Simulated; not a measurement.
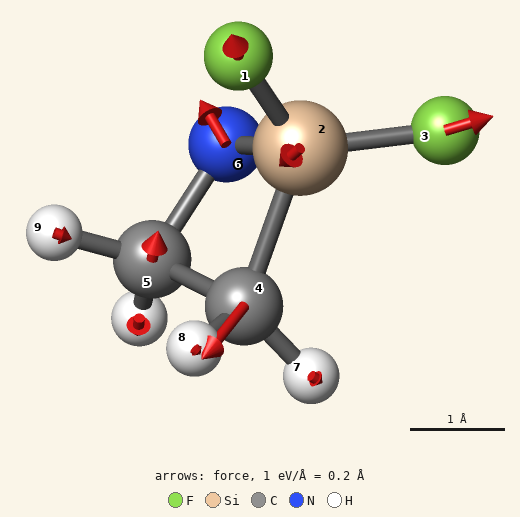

Starting geometry of C$_{2}$H$_{5}$F$_{2}$NSi (coarse preliminary run) with the computed forces as red arrows. Style: ball-and-stick. Shown from a free direction.

The start comes from a force field.

The calculation used an electronic-structure code, RKS PBE-D4/def2-SVP.

Input
```yaml
crystal:
  periodic: [false, false, false]
  atoms:
    - {symbol: F, position_ang: [-0.117300, -0.546200, 2.401900]}
    - {symbol: Si, position_ang: [0.382000, -0.751900, 0.926400]}
    - {symbol: F, position_ang: [1.408200, -1.916200, 0.743900]}
    - {symbol: C, position_ang: [-0.714200, -0.465600, -0.470700]}
    - {symbol: C, position_ang: [-0.263100, 0.987000, -0.489200]}
    - {symbol: N, position_ang: [0.991500, 0.693400, 0.242800]}
    - {symbol: H, position_ang: [-0.520600, -1.033000, -1.373100]}
    - {symbol: H, position_ang: [-1.818600, -0.560500, -0.270000]}
    - {symbol: H, position_ang: [-0.907600, 1.718500, 0.112500]}
    - {symbol: H, position_ang: [-0.113200, 1.417500, -1.450100]}
    - {symbol: H, position_ang: [1.738400, 0.400100, -0.353700]}
basis:
  gaussian: {orbitals: def2-SVP}
hamiltonian: {xc: pbe, dispersion: d4}
relax: {f_tol: 0.03, max_steps: 200}
```

Run as
```bash
dft run in.yaml --threads 4 --pin off --events-out ev --progress --plain --max-ram 10444MiB
```

Is this structure relaxed? If not, where do the atoms go?

It isn't relaxed: the largest force vector, on C4, is 4.98 eV/Å. The final displacements have little in common with the starting forces (cosine between the two patterns 0.07). Over 9 accepted moves (10 points after the start) the energy falls by 30.5 kcal/mol. The largest force component goes from 5 to 0.014 eV/Å. The line search rejected the trial step at point 7 of the run, counted from 0. H11 moves most after the best rigid fit: 1.24 Å. Largest moves by element: H 1.24 Å, F 0.49 Å, C 0.22 Å, Si 0.15 Å, N 0.04 Å. Some distances before and after: Si2–C4 1.799 → 1.874 Å, Si2–F3 1.563 → 1.632 Å, F1–Si2 1.571 → 1.632 Å, C5–H10 1.064 → 1.114 Å. Among the angles between lasting bonds that change: Si2–N6–H11 104.9° → 142.3°, F1–Si2–F3 114.6° → 102.4°, C5–N6–H11 113.3° → 123.1°. Among other motions, torsion angles change about C4–C5 by about 20°. Cost: 17 s on 4 threads of Arm Neoverse V1 (shared host).
